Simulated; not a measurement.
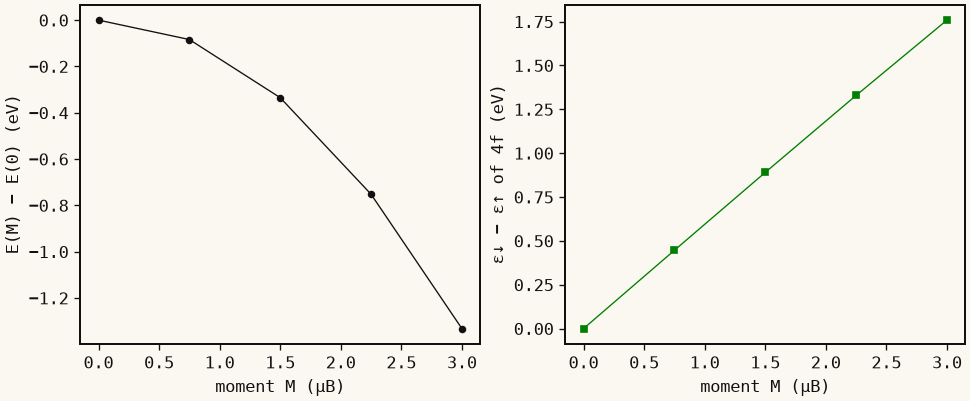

For Pr in [Xe] 4f3 6s2, the spin moment of the 4f shell is fixed at a series of values. The calculation used the in-house radial solver at this level: scalar-relativistic Kohn-Sham, PBEsol, spin-polarised, spherical densities, point nucleus. The plot shows the energy and the exchange splitting.

> Describe both curves.

The energy falls with the moment, to −1.33 eV at M = 3 μB, the largest moment run, in line with Hund's first rule (at fractional spins the functional's fractional-spin error adds to the fall). A fit E = −I M²/4 gives an exchange integral I of about 0.59 eV, and the exchange splitting grows nearly in proportion to M, to 1.76 eV (0.59 eV per μB).

Time and hardware: 5 timed runs behind this needed 0.35 to 0.42 s of wall time each (median 0.37 s), on one thread (processor not recorded).
